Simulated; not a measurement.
# EuCuO2 (NaFeO2 type): one cell under locks on the spin (series 3)

Task: run EuCuO2 (NaFeO2 type) at one cell with the spin set up in several ways. Cell and atoms stay fixed. This structure was made by substitution into a known type, so it needn't be the compound's stable form.

Method: DFT PBEsol+U (U_eff = 2 eV on Eu f), plane waves, PAW, no spin–orbit coupling unless a run says so.

2 further runs of the same task are left out: 2 that didn't finish. Runs told in other sessions of the task aren't counted.

**1. The starting structure**

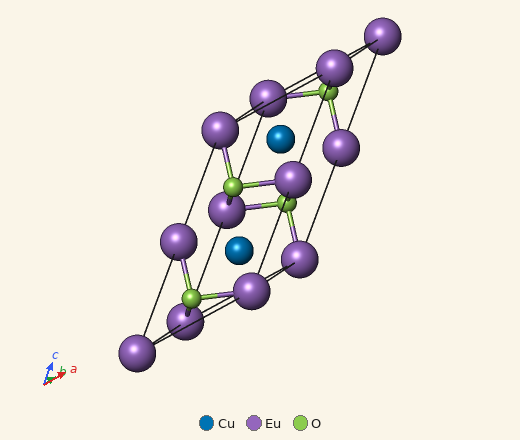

Start, viewed slightly off an axis; copper blue, europium purple, oxygen green. Atoms on the faces are drawn again on the opposite ones.

As a file:

```
CELL_PARAMETERS angstrom
1.72837 0.99788 6.27466
-1.72837 0.99788 6.27466
0.00000 -3.99151 12.54931
ATOMIC_POSITIONS crystal
Cu 0.50000 0.50000 0.25000
Eu 0.00000 0.00000 0.00000
O 0.26670 0.26670 0.13335
O 0.73330 0.73330 0.36665
Cu 0.50000 0.50000 0.75000
Eu 0.00000 0.00000 0.50000
O 0.26670 0.26670 0.63335
O 0.73330 0.73330 0.86665
```

The runs: site moments held (series factor 0.95; the input gives the size); ferromagnetic start, free, default search; total moment locked, 9.00 μB per cell; total moment locked, 10.80 μB per cell.

An earlier series on this cell reached its lowest free state from «ferromagnetic start, free, symmetry kept, no search», perhaps among other starts.

**2. Site moments held (series factor 0.95; the input gives the size)**

input.yaml

```yaml
crystal:
  lattice:
    - [1.72837404, 0.99787722, 6.27465731]
    - [-1.72837404, 0.99787722, 6.27465731]
    - [0.0, -3.99150888, 12.54931462]
  atoms:
    - { symbol: Cu, position: [0.5, 0.5, 0.25] }
    - { symbol: Eu, position: [0.0, 0.0, 0.0], spin: 5.73 }
    - { symbol: O, position: [0.2667, 0.2667, 0.13335] }
    - { symbol: O, position: [0.7333, 0.7333, 0.36665] }
    - { symbol: Cu, position: [0.5, 0.5, 0.75] }
    - { symbol: Eu, position: [0.0, 0.0, 0.5], spin: 5.73 }
    - { symbol: O, position: [0.2667, 0.2667, 0.63335] }
    - { symbol: O, position: [0.7333, 0.7333, 0.86665] }
basis:
  ecutwfc: 420
  ecutrho_ratio: 4
kpoints:
  mp_grid: { grid: [6, 6, 3] }
hamiltonian:
  xc: pbesol
  hubbard:
    sites:
      - { site: 1, l: f, u_eff: 2.0, starting_ns: [{ spin: up, occupation_matrix: s1up }, { spin: down, occupation_matrix: s1down }] }
      - { site: 5, l: f, u_eff: 2.0, starting_ns: [{ spin: up, occupation_matrix: s5up }, { spin: down, occupation_matrix: s5down }] }
    occupation_matrices:
      s1up:
        matrix:
          - [0.47417, 0.0, 0.0, 0.0, 0.0, 0.0, -0.47454]
          - [0.0, 0.97, 0.0, 0.0, 0.0, 0.0, 0.0]
          - [0.0, 0.0, 0.97, 0.0, 0.0, 0.0, 0.0]
          - [0.0, 0.0, 0.0, 0.97, 0.0, 0.0, 0.0]
          - [0.0, 0.0, 0.0, 0.0, 0.97, 0.0, 0.0]
          - [0.0, 0.0, 0.0, 0.0, 0.0, 0.97, 0.0]
          - [-0.47454, 0.0, 0.0, 0.0, 0.0, 0.0, 0.51583]
      s1down:
        matrix:
          - [0.02, 0.0, 0.0, 0.0, 0.0, 0.0, 0.0]
          - [0.0, 0.02, 0.0, 0.0, 0.0, 0.0, 0.0]
          - [0.0, 0.0, 0.02, 0.0, 0.0, 0.0, 0.0]
          - [0.0, 0.0, 0.0, 0.02, 0.0, 0.0, 0.0]
          - [0.0, 0.0, 0.0, 0.0, 0.02, 0.0, 0.0]
          - [0.0, 0.0, 0.0, 0.0, 0.0, 0.02, 0.0]
          - [0.0, 0.0, 0.0, 0.0, 0.0, 0.0, 0.02]
      s5up:
        matrix:
          - [0.47417, 0.0, 0.0, 0.0, 0.0, 0.0, -0.47454]
          - [0.0, 0.97, 0.0, 0.0, 0.0, 0.0, 0.0]
          - [0.0, 0.0, 0.97, 0.0, 0.0, 0.0, 0.0]
          - [0.0, 0.0, 0.0, 0.97, 0.0, 0.0, 0.0]
          - [0.0, 0.0, 0.0, 0.0, 0.97, 0.0, 0.0]
          - [0.0, 0.0, 0.0, 0.0, 0.0, 0.97, 0.0]
          - [-0.47454, 0.0, 0.0, 0.0, 0.0, 0.0, 0.51583]
      s5down:
        matrix:
          - [0.02, 0.0, 0.0, 0.0, 0.0, 0.0, 0.0]
          - [0.0, 0.02, 0.0, 0.0, 0.0, 0.0, 0.0]
          - [0.0, 0.0, 0.02, 0.0, 0.0, 0.0, 0.0]
          - [0.0, 0.0, 0.0, 0.02, 0.0, 0.0, 0.0]
          - [0.0, 0.0, 0.0, 0.0, 0.02, 0.0, 0.0]
          - [0.0, 0.0, 0.0, 0.0, 0.0, 0.02, 0.0]
          - [0.0, 0.0, 0.0, 0.0, 0.0, 0.0, 0.02]
    ns_hold: { iters: 8 }
scf:
  occupations: { method: gaussian, width: 0.05 }
  lower_state_search: "off"
  max_iter: 150
output:
  forces: true
  stress: true
  eigenvalues: true
  populations: true
  hubbard: { sites: [{ site: 1, l: f }, { site: 5, l: f }] }
magnetization:
  spin_polarized: true
  spin_locking: { lock_spins: true }
```

The typed matrices put 0.97 on the chosen orbitals and 0.02 on the others, and are held for 8 cycles. The lock stays on to the end, so the result is a constrained state unless its moments die out.

Launch:

```console
$ dft run input.yaml --threads 8 --pin off --max-ram 12288MiB --backend cpu --events-out ev --progress --plain --runs-dir out
```

Output:

```text
[... 2 lines left out ...]
Warning: RAYON_NUM_THREADS=8 ignored (pool sized by the plan → 8); use --threads N
basis.fft_grid_basis auto: the FFT boxes are laid along the combinations [[1, -1, 0], [0, 1, 0], [-1, -1, 1]] of the cell's own vectors, 3.457, 6.584 and 5.987 Å long. The dense box has 24×45×45 points. Along the cell's own vectors, as sized, it would have 45×45×90, 3.75 times as many. Of the 8 symmetry operations that the crystal satisfies within crystal.symmetry.tolerance (time reversal apart; of a slab, those that keep its plane) the dense box along the cell's own vectors carries 8, and the one as laid loses 6 of those. basis.fft_grid_basis: typed keeps the cell's own vectors: state it where this run's energies or levels are differenced outside the engine with another run's, or held beside a run that keeps those vectors.
Cu: projections on atomic orbitals take those of the free atom [Ne] 3s2 3p6 3d10 4s1, of charge +0.00 (hamiltonian.pseudopotentials.projection_atoms); the dataset's partial waves leave at most 2.0e-6 of an orbital's norm unspanned inside its sphere
Eu: projections on atomic orbitals take those of the free atom [Kr 4d10] 4f7 5s2 5p6 5d0 6s2, of charge +0.00 (hamiltonian.pseudopotentials.projection_atoms); the dataset's partial waves leave at most 1.0e-3 of an orbital's norm unspanned inside its sphere
O: projections on atomic orbitals take those of the free atom [He] 2s2 2p4, of charge +0.00 (hamiltonian.pseudopotentials.projection_atoms); the dataset's partial waves leave at most 1.9e-8 of an orbital's norm unspanned inside its sphere
Engine: dft, x86_64-unknown-linux-gnu
Pseudopotentials: kind: paw
Pseudopotential: Cu, paw, valence charge 19, recommended cutoff 420 eV (normal), Cu.paw
Pseudopotential: Eu, paw, valence charge 17, recommended cutoff 420 eV (normal), Eu.paw
Pseudopotential: O, paw, valence charge 6, recommended cutoff 420 eV (normal), O.paw
Functional definition: PBEsol
  exchange = pbesol_x
  correlation = pbesol_c
Crystal: 8 atoms, lattice volume = 129.863 Å³
Basis set: ecut = 420 eV, 2509 PW (Γ), FFT grids on a1−a2, a2, −a1−a2+a3, exchange–correlation on 48×90×90 points (8 copies of the dense FFT grid, shifted against one another)
Bands: 65, of which v1, the nominal top of the filled ones, is band 48 counted from 1 (47 counted from 0)
Symmetry: 8 space group operations
Space group: R-3m (ITA 166), of the structure as read, at distance tolerance 5.1e-5 Å
Magnetic group: BNS 166.97 (UNI 1327), of the structure as read, at distance tolerance 5.1e-5 Å
k-points: 34 of 108
Non-local potential: Cu, projectors of the file, l = 0: 3, l = 1: 2, l = 2: 3, l = 3: 1
Non-local potential: Eu, projectors of the file, l = 0: 3, l = 1: 2, l = 2: 2, l = 3: 3
Non-local potential: O, projectors of the file, l = 0: 2, l = 1: 2, l = 2: 1
PAW form: soft (Blöchl's): semilocal exchange-correlation on the pseudo side does not see the compensation charge
PAW frozen core: Cu, regenerated for the run's functional, and the local potential with it (the file was generated under x = pbe(κ = 0.804, μ = 0.2195149727645171), c = pbe(β = 0.06672455060314922))
PAW frozen core: Eu, regenerated for the run's functional, and the local potential with it (the file was generated under x = pbe(κ = 0.804, μ = 0.2195149727645171), c = pbe(β = 0.06672455060314922))
PAW frozen core: O, regenerated for the run's functional, and the local potential with it (the file was generated under x = pbe(κ = 0.804, μ = 0.2195149727645171), c = pbe(β = 0.06672455060314922))
PAW one-centre angular grid: Cu, 590 points (default); XC on 64 Gauss nodes
PAW one-centre angular grid: Eu, 590 points (default); XC on 64 Gauss nodes
PAW one-centre angular grid: O, 110 points (default); XC on 64 Gauss nodes
Initial density: superposition of atomic densities (chi_scale 0.1, normalization cell, long waves kept whole (reshape's long-wave potential 1.19 eV rms))
Starting moments: Σ|m| = 11.46 μB on 2 of 8 sites
Initial wavefunctions: pseudopotential atomic-orbital guess
Functional: x = pbesol(κ = 0.804, μ = 0.12345679012345678), c = pbesol(β = 0.046)
SCF iter   1: F=-32728.368552 eV  HF=-32762.598663 eV  |F-HF|=3.42e1  |Δ(HF+E_count)|=         —  Δρ=2.35e-1 (↑1.72e-1 ↓2.35e-1)  dr2=3.83e1  dr2_m=4.33e1  M=11.867 μB ∫|m|=12.702 μB  β_m=0.30  ethr=3.10e-3  ⟨swp⟩=6.4  Hψ=15616  notcnv=0  defer=8
preconditioner: auto → Kerker (q_TF=auto, 2.594 Å⁻¹)  [metal: Δε(μ)=0.007 eV  Ē_g=13.094 eV  σ=0.050 eV  W_gap=0.08  n_scr=40 (ndim 8)  ℏωp=28.4 eV  f_vac=0.000  D(μ)=5.98/eV (n_scr^D=50)]
spin=Collinear: Kerker preconditioning applied to the charge; magnetization (m = ρ↑ − ρ↓) channel mixes plain (no charge-response kernel on spin).
SCF iter   2: F=-32746.920131 eV  HF=-32754.616427 eV  |F-HF|=7.70e0  |Δ(HF+E_count)|=    7.98e0  Δρ=1.61e-1 (↑1.47e-1 ↓1.61e-1)  dr2=1.16e1  dr2_m=2.69e1  M=12.000 μB ∫|m|=13.062 μB  β_m=0.65  ethr=3.10e-3  ⟨swp⟩=3.6  Hψ=10088  notcnv=0  defer=440
SCF iter   3: F=-32581.312378 eV  HF=-32763.074719 eV  |F-HF|=1.82e2  |Δ(HF+E_count)|=    8.46e0  Δρ=2.77e-1 (↑2.77e-1 ↓6.16e-2)  dr2=1.55e2  dr2_m=2.00e1  M=8.222 μB ∫|m|=8.685 μB  β_m=0.45  ethr=3.10e-3  ⟨swp⟩=4.9  Hψ=12379  notcnv=0  defer=459  recentre
SCF iter   4: F=-32733.866759 eV  HF=-32750.842575 eV  |F-HF|=1.70e1  |Δ(HF+E_count)|=    1.22e1  Δρ=1.23e-1 (↑1.23e-1 ↓1.37e-2)  dr2=1.56e1  dr2_m=4.73e0  M=12.026 μB ∫|m|=15.046 μB  β_m=0.44  ethr=3.10e-3  ⟨swp⟩=4.5  Hψ=13874  notcnv=0  defer=354
SCF iter   5: F=-32749.058105 eV  HF=-32749.629234 eV  |F-HF|=5.71e-1  |Δ(HF+E_count)|=    1.21e0  Δρ=1.31e-2 (↑1.31e-2 ↓7.09e-3)  dr2=7.57e-1  dr2_m=7.36e-2  M=11.994 μB ∫|m|=12.618 μB  β_m=0.44  ethr=3.10e-3  ⟨swp⟩=3.9  Hψ=8678  notcnv=0  defer=360
SCF iter   6: F=-32749.391713 eV  HF=-32749.635186 eV  |F-HF|=2.43e-1  |Δ(HF+E_count)|=   5.95e-3  Δρ=9.73e-3 (↑7.63e-3 ↓9.73e-3)  dr2=4.23e-1  dr2_m=2.52e-2  M=11.989 μB ∫|m|=12.619 μB  β_m=0.72  ethr=7.89e-4  ⟨swp⟩=3.0  Hψ=6669  notcnv=0  defer=448
SCF iter   7: F=-32749.082617 eV  HF=-32749.689925 eV  |F-HF|=6.07e-1  |Δ(HF+E_count)|=   5.47e-2  Δρ=1.26e-2 (↑1.26e-2 ↓9.60e-3)  dr2=5.39e-1  dr2_m=7.03e-3  M=12.000 μB ∫|m|=12.483 μB  β_m=0.60  ethr=4.41e-4  ⟨swp⟩=2.6  Hψ=8273  notcnv=0  defer=448
SCF iter   8: F=-32749.501636 eV  HF=-32749.618069 eV  |F-HF|=1.16e-1  |Δ(HF+E_count)|=   7.19e-2  Δρ=6.87e-3 (↑6.87e-3 ↓2.23e-3)  dr2=1.33e-1  dr2_m=1.34e-2  M=11.999 μB ∫|m|=12.490 μB  β_m=0.73  ethr=4.41e-4  ⟨swp⟩=2.6  Hψ=6419  notcnv=0  defer=442
SCF iter   9: F=-32749.500643 eV  HF=-32749.618610 eV  |F-HF|=1.18e-1  |Δ(HF+E_count)|=   5.40e-4  Δρ=7.48e-3 (↑7.48e-3 ↓1.81e-3)  dr2=1.21e-1  dr2_m=1.51e-2  M=11.999 μB ∫|m|=12.483 μB  β_m=0.73  ethr=1.39e-4  ⟨swp⟩=2.0  Hψ=5125  notcnv=0  defer=440
Mixer restart at iter 9: flushing history
[... 12 lines left out ...]
Constraint outer step 1 at iter 21: max|Δm| = 2.14e-1 μB  λ_eff = 1.000 eV/μB²  [c0 t0: gradient δμ = +4.281e-1 eV/μB]
[... 12 lines left out ...]
Constraint outer step 2 at iter 32: max|Δm| = 1.48e-1 μB  λ_eff = 1.000 eV/μB²  [c0 t0: secant δμ = +9.628e-1 eV/μB]
[... 4 lines left out ...]
SCF iter  36: F=-32749.263060 eV  HF=-32749.296385 eV  |F-HF|=3.33e-2  |Δ(HF+E_count)|=   7.18e-2  Δρ=3.33e-3 (↑3.33e-3 ↓2.62e-3)  dr2=2.59e-2  dr2_m=9.23e-4  M=11.986 μB ∫|m|=12.036 μB  β_m=0.46  ethr=2.41e-4  ⟨swp⟩=2.9  Hψ=5858  notcnv=0  defer=447
SCF iter  37: F=-32749.252739 eV  HF=-32749.256688 eV  |F-HF|=3.95e-3  |Δ(HF+E_count)|=   3.97e-2  Δρ=1.83e-3 (↑1.83e-3 ↓6.85e-4)  dr2=4.54e-3  dr2_m=8.79e-4  M=11.988 μB ∫|m|=12.026 μB  β_m=0.47  ethr=2.69e-5  ⟨swp⟩=2.0  Hψ=5978  notcnv=0  defer=448
SCF iter  38: F=-32749.272348 eV  HF=-32749.272783 eV  |F-HF|=4.35e-4  |Δ(HF+E_count)|=   1.61e-2  Δρ=7.95e-4 (↑7.95e-4 ↓4.58e-4)  dr2=9.64e-4  dr2_m=1.57e-4  M=11.986 μB ∫|m|=12.021 μB  β_m=0.73  ethr=4.73e-6  ⟨swp⟩=2.0  Hψ=5466  notcnv=0  defer=448
SCF iter  39: F=-32749.274949 eV  HF=-32749.274948 eV  |F-HF|=7.04e-8  |Δ(HF+E_count)|=   2.17e-3  Δρ=6.94e-5 (↑6.94e-5 ↓5.29e-5)  dr2=2.19e-5  dr2_m=8.46e-7  M=11.986 μB ∫|m|=12.019 μB  β_m=0.78  ethr=1.00e-6  ⟨swp⟩=2.0  Hψ=6947  notcnv=0  defer=448
SCF iter  40: F=-32749.275171 eV  HF=-32749.275184 eV  |F-HF|=1.30e-5  |Δ(HF+E_count)|=   2.35e-4  Δρ=5.32e-5 (↑5.12e-5 ↓5.32e-5)  dr2=2.17e-5  dr2_m=1.34e-7  M=11.986 μB ∫|m|=12.018 μB  β_m=0.89  ethr=2.28e-8  ⟨swp⟩=2.0  Hψ=6906  notcnv=0  defer=448
SCF iter  41: F=-32749.275559 eV  HF=-32749.275598 eV  |F-HF|=3.84e-5  |Δ(HF+E_count)|=   4.14e-4  Δρ=1.09e-4 (↑1.09e-4 ↓6.22e-5)  dr2=3.76e-5  dr2_m=8.00e-7  M=11.986 μB ∫|m|=12.018 μB  β_m=0.65  ethr=2.26e-8  ⟨swp⟩=2.1  Hψ=5808  notcnv=0  defer=448
SCF iter  42: F=-32749.276125 eV  HF=-32749.276156 eV  |F-HF|=3.08e-5  |Δ(HF+E_count)|=   5.58e-4  Δρ=1.15e-4 (↑1.15e-4 ↓2.46e-5)  dr2=3.07e-5  dr2_m=2.54e-6  M=11.985 μB ∫|m|=12.018 μB  β_m=0.55  ethr=2.26e-8  ⟨swp⟩=2.7  Hψ=6465  notcnv=0  defer=448
SCF iter  43: F=-32749.275269 eV  HF=-32749.275270 eV  |F-HF|=1.01e-6  |Δ(HF+E_count)|=   8.86e-4  Δρ=1.30e-5 (↑1.30e-5 ↓1.08e-5)  dr2=1.38e-6  dr2_m=1.07e-7  M=11.986 μB ∫|m|=12.019 μB  β_m=0.75  ethr=2.26e-8  ⟨swp⟩=2.0  Hψ=5036  notcnv=0  defer=448
SCF iter  44: F=-32749.275267 eV  HF=-32749.275267 eV  |F-HF|=2.63e-7  |Δ(HF+E_count)|=   2.41e-6  Δρ=9.07e-6 (↑9.07e-6 ↓3.81e-6)  dr2=2.10e-7  dr2_m=1.11e-8  M=11.986 μB ∫|m|=12.019 μB  β_m=0.72  ethr=1.43e-9  ⟨swp⟩=2.0  Hψ=5591  notcnv=0  defer=448
SCF iter  45: F=-32749.275295 eV  HF=-32749.275295 eV  |F-HF|=8.59e-10  |Δ(HF+E_count)|=   2.78e-5  Δρ=1.62e-6 (↑1.62e-6 ↓1.52e-6)  dr2=3.73e-9  dr2_m=2.45e-9  M=11.986 μB ∫|m|=12.019 μB  ethr=1.04e-10  ⟨swp⟩=10.6  Hψ=18062  notcnv=0
SCF 1 converged in 45 iterations: F = -32749.275295 eV  dr2 = 3.73e-9
this state was not tested for a lower state beside it, because a magnetisation constraint still acts at the end of the SCF (magnetization_constraint; see scf.lower_state_search)
SCF converged after 45 iterations
Magnetization: 11.9856 μB (53.9928 up, 42.0072 down)
Absolute magnetization: 12.0186 μB (∫|ρ↑−ρ↓|, with the PAW one-centre terms)
Spin contamination: 0.0238 ħ² per cell (⟨S²⟩ above its minimum at these occupations)
Per-site moments (μB) at R_I (Å): [(-0.004039439771859198, 1.1318460034339237), (5.720141978414265, 0.9723382139380876), (0.025272882489410342, 0.9723382139380876), (0.025272882489410467, 0.9723382139380873), (-0.004039439771859428, 1.131846003433923), (5.7201419784142615, 0.9723382139380873), (0.02527288248941034, 0.9723382139380881), (0.025272882489410817, 0.9723382139380881)]
--- Magnetisation constraints (ε_frz = 1.0e-4 eV) ---
  site  kind      target   achieved (μB)  |Δ|max (μB)  g (eV/μB)  λ_eff  esc  ok   flags
  1     per_site  +5.7300  +5.7201        9.86e-3      +1.37e0    1.000  0    yes
  5     per_site  +5.7300  +5.7201        9.86e-3      +1.37e0    1.000  0    yes
Free energy (F): -32749.275295 eV
Harris-Foulkes:  -32749.275295 eV  (|F-HF|=8.59e-10)
Internal energy: -32749.274593 eV  (E = F + TS)
E sigma→0 (E₀):  -32749.274944 eV
Entropy (-TS):   -0.000702 eV (-0.088 meV/atom)
Fermi energy:    9.109122 eV
--- Per-component energies (eV) ---
  E_band       = -990.746073
  E_kinetic    = 2027.516690
  E_local      = -15032.304166  (includes V_loc(G=0)·N_el)
  E_nonlocal   = 1890.799403
  E_hartree    = 6321.774729
  E_xc         = -828.326658
  E_vxc        = -1017.509161  (∫ρ·V_xc dr)
  E_hubbard    = 0.596186  (on-site DFT+U / exact-exchange correction)
  E_vhub       = -11.292876  (the Hubbard potential's part of the band-sum identity)
  E_paw        = -16433.279083  (= ΣΔE_a)
  E_vpaw       = -1507.199711  (= ΣTr[D̂ρ^β])
  E_aug_tail   = 0.009903  (compensation charges beyond the density's cutoff)
  E_constr_dc  = 15.687477  (∫m·b dr)
  E_ewald      = -10697.788832
  E_core_change = 1.727218  (= ΣΔE_core)
  E_smearing   = -0.000702  (= −TS)
  E_closure    = 0.000017  (closes the sum)
  E_penalty    = -0.027247  (constraint; not in F)
  Σ components = -32749.275295   (vs F -32749.275295, Δ=0.00e0)
--- Specified on-site occupations, and those of the state reported ---
  electrons in the specified blocks: 11.9600 specified, 12.4852 found
  site 1 (l=f) ↑: largest change of an orbital's occupation 0.0904; electrons 5.8400 specified, 6.0721 found; spectral distance 0.1068
  site 5 (l=f) ↑: largest change of an orbital's occupation 0.0904; electrons 5.8400 specified, 6.0721 found; spectral distance 0.1068
  site 1 (l=f) ↓: largest change of an orbital's occupation 0.0450; electrons 0.1400 specified, 0.1705 found; spectral distance 0.0524
  site 5 (l=f) ↓: largest change of an orbital's occupation 0.0450; electrons 0.1400 specified, 0.1705 found; spectral distance 0.0524
--- Forces (eV/Å), atoms counted from 1 ---
  atom   1  Cu     0.00000000     0.00000000     0.00000000
  atom   2  Eu    -0.00000000     0.00000000    -0.00000000
  atom   3  O      0.00000000    -0.00000055     0.34736726
  atom   4  O     -0.00000000     0.00000055    -0.34736726
  atom   5  Cu     0.00000000     0.00000000     0.00000000
  atom   6  Eu    -0.00000000     0.00000000     0.00000000
  atom   7  O      0.00000000    -0.00000055     0.34736726
  atom   8  O     -0.00000000     0.00000055    -0.34736726
  max |Σ_I F_I| component: 5.55e-17 eV/Å
--- Stress (GPa, compression-positive) ---
       -6.622953      -0.000000      -0.000000
       -0.000000      -6.622961       0.000004
       -0.000000       0.000004     -21.548453
  P = ⅓ Tr σ = -11.5981 GPa (-115.981 kbar)
--- Band table (eV; the first three rows and the last of 68) ---
[... 4 lines left out ...]
Occupation matrices written to <dir>
--- Löwdin populations: 8 sites ---
  site symbol       q [e]    m [muB]
     0     Cu     18.2952    -0.0010
     1     Eu     16.3760     5.8893
     2      O      6.5879     0.0406
     3      O      6.5879     0.0406
     4     Cu     18.2952    -0.0010
     5     Eu     16.3760     5.8893
     6      O      6.5879     0.0406
     7      O      6.5879     0.0406
  spilling = 0.003187 (of n_electrons = 96.000000)
--- Occupation matrices: 2 shells (run DFT+U table (all-electron-ortho-atomic); ε = 2.42e-3) ---
  Eu1 f_4F: site group D3d (-3m); on the run's cell C2h (2/m)
  Eu1 f_4F up     Tr n = 6.0721  λ = 0.109 0.990 0.990 0.995 0.995 0.995 0.996  [z3 0.53 (T1u 0.99) A2u(1.00)/Bu(1.00) | 2× z(x2-y2) 0.46 (T1u 0.98) Eu(1.00)/Au(0.50) | 4× x(x2-3y2) 0.25 (T2u 0.74) Eu(0.50)/Au(0.50)]
  Eu1 f_4F dn     Tr n = 0.1705  λ = 0.001 0.012 0.012 0.017 0.031 0.031 0.065  [z3 0.58 (A2u 1.00) A2u(1.00)/Bu(1.00) | 2× xz2 0.43 (T2u 1.00) Eu(1.00)/Au(0.50) | x(x2-3y2) 1.00 (T2u 1.00) A1u(1.00)/Au(1.00) | 2× xyz 0.43 (T1u 1.00) Eu(1.00)/Au(0.50) | y(3x2-y2) 0.58 (T1u 1.00) A2u(1.00)/Bu(1.00)]
  specified occupation → Eu1 f_4F up: matrix, ‖Δ‖_F = 0.1075, Tr Δ = -0.2321, displaced = 0.1160, d_λ = 0.1068; orbital distance = 0.0129
  specified occupation → Eu1 f_4F dn: matrix, ‖Δ‖_F = 0.0524, Tr Δ = -0.0305, displaced = 0.0520, d_λ = 0.0524; orbital distance = 0.0000
  Eu5 f_4F: site group D3d (-3m); on the run's cell C2h (2/m)
  Eu5 f_4F up     Tr n = 6.0721  λ = 0.109 0.990 0.990 0.995 0.995 0.995 0.996  [z3 0.53 (T1u 0.99) A2u(1.00)/Bu(1.00) | 2× z(x2-y2) 0.46 (T1u 0.98) Eu(1.00)/Au(0.50) | 4× x(x2-3y2) 0.25 (T2u 0.74) Eu(0.50)/Au(0.50)]
  Eu5 f_4F dn     Tr n = 0.1705  λ = 0.001 0.012 0.012 0.017 0.031 0.031 0.065  [z3 0.58 (A2u 1.00) A2u(1.00)/Bu(1.00) | 2× xz2 0.43 (T2u 1.00) Eu(1.00)/Au(0.50) | x(x2-3y2) 1.00 (T2u 1.00) A1u(1.00)/Au(1.00) | 2× xyz 0.43 (T1u 1.00) Eu(1.00)/Au(0.50) | y(3x2-y2) 0.58 (T1u 1.00) A2u(1.00)/Bu(1.00)]
  specified occupation → Eu5 f_4F up: matrix, ‖Δ‖_F = 0.1075, Tr Δ = -0.2321, displaced = 0.1160, d_λ = 0.1068; orbital distance = 0.0129
  specified occupation → Eu5 f_4F dn: matrix, ‖Δ‖_F = 0.0524, Tr Δ = -0.0305, displaced = 0.0520, d_λ = 0.0524; orbital distance = 0.0000
  Tr n, λ and their labels are of the run-group-symmetrised matrices; stabiliser: 8 of 16 elements of G0×{1,Θ} (closed), max defect 2.9e-15 at τ = 5.1e-4
```

Run time: 8.1 s. Hardware: 8 threads of AMD EPYC 9R45 (Zen 5), shared host; peak memory 1.2 GiB.

Result: no gap, pressure -11.6 GPa, moments in spheres Eu 5.72 μB, largest force component 0.35 eV/Å, 8 symmetry operations imposed.

How the shells are filled (orbitals counted by the eigenvalues of the occupation matrices):

| shell | channel | electrons | over 0.8 | 0.2 to 0.8 | under 0.2 |
| --- | --- | --- | --- | --- | --- |
| Eu 4f (atom 2) | up | 6.07 | 6 | 0 | 1 |
| Eu 4f (atom 2) | down | 0.17 | 0 | 0 | 7 |

(Continued in part 2 of 4.)
